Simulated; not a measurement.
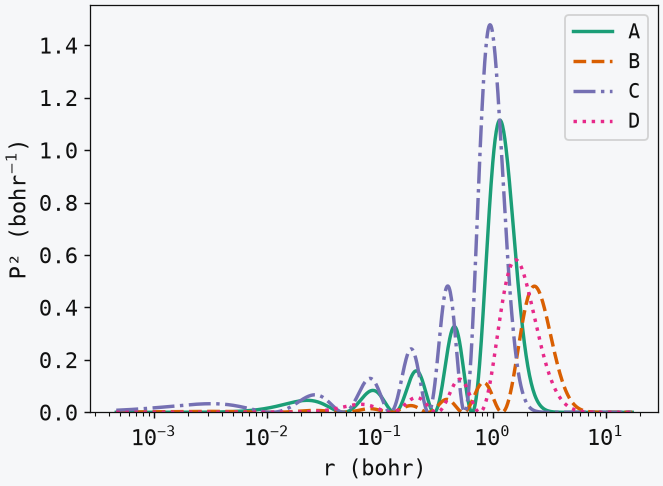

System: a free Hs atom, configuration [Rn] 5f14 6d6.25 7s1.75. The calculation used the in-house radial solver at this level: scalar-relativistic Kohn-Sham, PBE, spin-unpolarised, spherical densities, point nucleus.

The plot shows the radial probability densities P² of 6d, 7s, 6s and 6p.

> Which curve belongs to which orbital?

A is 6p; B is 7s; C is 6s; D is 6d. 6s: outer maximum at 0.949 bohr, ⟨r⟩ = 1.02 bohr, 5 nodes, eigenvalue −105.2 eV; 6p: outer maximum at 1.16 bohr, ⟨r⟩ = 1.30 bohr, 4 nodes, eigenvalue −46.8 eV; 6d: outer maximum at 1.60 bohr, ⟨r⟩ = 2.11 bohr, 3 nodes, eigenvalue −4.93 eV; 7s: outer maximum at 2.35 bohr, ⟨r⟩ = 2.78 bohr, 6 nodes, eigenvalue −7.67 eV.

The run behind this took 0.22 s (wall time) on one thread of Arm Neoverse V2. The host was shared with other jobs.
